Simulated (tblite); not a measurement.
# C5H11BCl3N: the cost of one run

Programs: tblite 0.8.0 and PySCF 2.14.0, with density-fitted response routines of our own. Each step states its level of theory. These are calculated values for one molecule in the gas phase, unless marked as measured. Atoms count from 0, in the outputs and in this text.

## Step 1: The molecule as given

21 atoms, charge 0, multiplicity 1; geometry from: force field or distance geometry start.

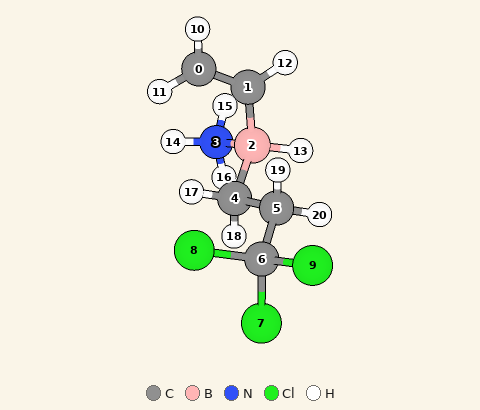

As it starts; carbon grey, boron pink, nitrogen blue, chlorine green, hydrogen white, atoms numbered; sticks join atoms by distance.

## Step 2: Relaxing the molecule with GFN2-xTB

Job settings and geometry (Å):

```
{"job": {"kind": "relax", "xc": "GFN2-xTB", "basis": "xTB"}, "charge": 0, "multiplicity": 1}
C     -2.142900     0.752700     1.172800
C     -1.749300     0.808700    -0.108000
B     -0.854300    -0.347000    -0.759100
N     -1.619700    -1.679100    -0.739100
C      0.572700    -0.490400    -0.019500
C      1.449900     0.757200    -0.236200
C      2.833200     0.660300     0.441900
Cl     3.786200    -0.706200    -0.196000
Cl     2.678600     0.473900     2.215700
Cl     3.743100     2.152200     0.133100
H     -2.753700     1.561700     1.578700
H     -1.900000    -0.082600     1.820600
H     -2.028000     1.658200    -0.699400
H     -0.669400    -0.048100    -1.906300
H     -1.713700    -2.023600     0.253600
H     -2.573900    -1.565900    -1.132300
H     -1.095000    -2.391300    -1.290800
H      0.407000    -0.674800     1.055600
H      1.082900    -1.377200    -0.442600
H      0.933700     1.652300     0.176400
H      1.603900     0.925700    -1.319600
```

The run is started by

```console
> OMP_NUM_THREADS=1 python probes_run.py task.json out
```

The driver reads the jobs from task.json and runs them one after another.

**Question.** How long does this first job take on 1 thread of Arm Neoverse N1, shared host, and how much memory does it need?

About 3.4 s, with a peak of 0.18 GiB.
